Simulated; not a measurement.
## puckered GeSe 3 layers, AB: dipole of the cell against applied field, fitted and tested on a withheld row

System: puckered GeSe 3 layers, AB, 6 Ge and 6 Se in the cell. Cell as run: a = 4.333, b = 3.924, c = 31.608 Å, angles 90.0, 90.0, 90.0°, 12 atoms. From the study “3-layer puckered GeSe (AB) in a perpendicular field”.

Method: plane-wave DFT, PBE-D3(BJ), built-in PAW; response to a field along the normal, atoms held. The program's warnings: dispersion switch in reach and xc potential rough in thin density. Semilocal functionals give gaps that are too small, and excitons are not included. Spin-orbit coupling is left out.

Results; the value marked ? is withheld:

| applied field (V/Å) | dipole of the cell (e·Å) |
| --- | --- |
| -0.4 | -0.575 |
| -0.3 | -0.431 |
| -0.2 | -0.288 |
| -0.1 | ? |
| -0.05 | -0.072 |
| 0 | 0.000 |
| 0.05 | 0.072 |
| 0.1 | 0.144 |
| 0.2 | 0.288 |
| 0.3 | 0.431 |
| 0.4 | 0.575 |

Q: Fit the rows given and predict the dipole of the cell at applied field = -0.1 V/Å.

**Law.** In a weak field the induced dipole is proportional to the field, so the points should lie on a straight line whose intercept is the permanent dipole. In symbols, p = c0 + c1 F, with dipole of the cell in e·Å.

**Fit.** Least squares on 10 rows: the means are 0.01 for F and 0.0144 for the value; the sums about the means are Sxx = 0.594 and Sxy = 0.85396. So c1 = Sxy/Sxx = 1.43764 and c0 = 0.0144 − c1 × 0.01 = 2.3569e-5.

| applied field (V/Å) | computed | fit | computed − fit |
| --- | --- | --- | --- |
| -0.4 | -0.575 | -0.5750 | 0.0000 |
| -0.3 | -0.431 | -0.4313 | 0.0003 |
| -0.2 | -0.288 | -0.2875 | -0.0005 |
| -0.05 | -0.072 | -0.0719 | -0.0001 |
| 0 | 0.000 | 0.0000 | 0.0000 |
| 0.05 | 0.072 | 0.0719 | 0.0001 |
| 0.1 | 0.144 | 0.1438 | 0.0002 |
| 0.2 | 0.288 | 0.2876 | 0.0004 |
| 0.3 | 0.431 | 0.4313 | -0.0003 |
| 0.4 | 0.575 | 0.5751 | -0.0001 |

The slope, 1.44 e Å²/V, is the response of the cell; times 14.40 eV Å it is a polarisability volume α of 20.7 Å³. Over the cell's area of 17.01 Å², 4πα/A = 15.3 Å, which in a slab model is d (1 − 1/ε).

**Prediction.** At applied field = -0.1 V/Å the law predicts -0.1437 e·Å. The computed value is -0.144 e·Å, within one unit of its last digit of the prediction. The row lies between fitted rows, so this is an interpolation. The miss is of the size of the rounding of the printed values.

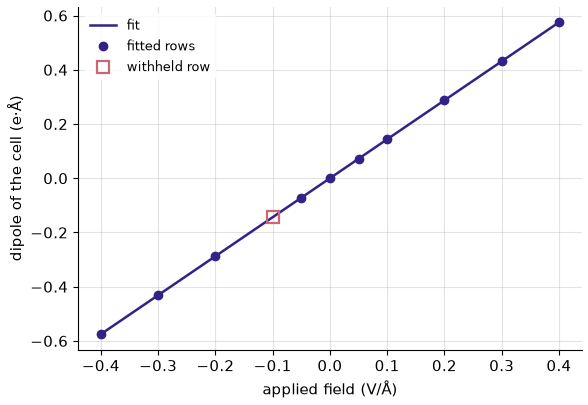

The rows, the fitted law and the withheld row.

Wall times in the study that this comes from, which may hold more runs than are used here (PBE-D3(BJ), GeSe, 12 atoms, k-mesh 10×12×1, cutoff 420 eV), all on 4 threads of Intel Xeon Platinum 8259CL at 2.50GHz (Skylake/Cascade Lake), shared host:

| run | runs | wall time |
| --- | --- | --- |
| SCF, bands and DOS | 1 | 2.7 min |
| SCF and bands | 10 | 2.7 to 3.6 min each |

[Hosts, paths, dates, database ids (printed as entryN), source tags and the programs' standing remarks are cut or masked in the printed files.]

[Maps of the electrostatic potential energy from the program leave out the sawtooth potential of an applied field or a dipole correction, so their vacuum need not be flat; planar profiles and work functions include it.]
